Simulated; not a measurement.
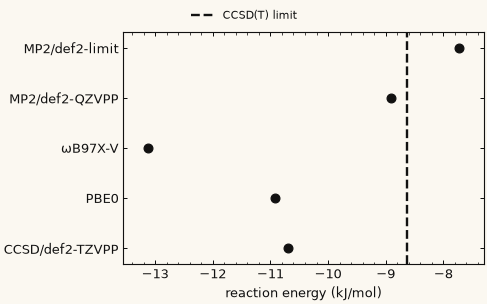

Electronic reaction energy of C₃H₄F₄ (FCC(F)(F)CF) + CH₄O (CO) → C₃H₅F₃O (COC(F)(F)CF) + CH₃F (CF) (SMILES in brackets) at several levels (functionals in def2-TZVPP unless a basis is named), isolated molecules at PBE0-D4 triple-zeta geometries, minima by their frequencies, no zero-point or thermal terms. The line is frozen-core CCSD(T) at the basis limit (MP2 extrapolated from triple and quadruple zeta, plus CCSD(T) less MP2 in a smaller set). No dispersion term is added to PBE0. The distance of MP2/def2-QZVPP and CCSD/def2-TZVPP to the limit includes basis error.

Q: What do zero-point energy and temperature add?

A: Zero-point change −0.8 kJ/mol; at 298.15 K and 1 bar the CCSD(T) limit plus thermal terms gives an enthalpy of reaction of −9.2 and a free energy of −9.1 kJ/mol (harmonic PBE0-D4 modes, ideal gas).

Q: Which level comes closest to the line (CCSD(T) limit), and which misses most?

A: Closest MP2/def2-QZVPP (−8.9 kJ/mol), against −8.6 kJ/mol; farthest ωB97X-V (−13.1 kJ/mol).

Known limits of this run: one conformer of each flexible molecule.
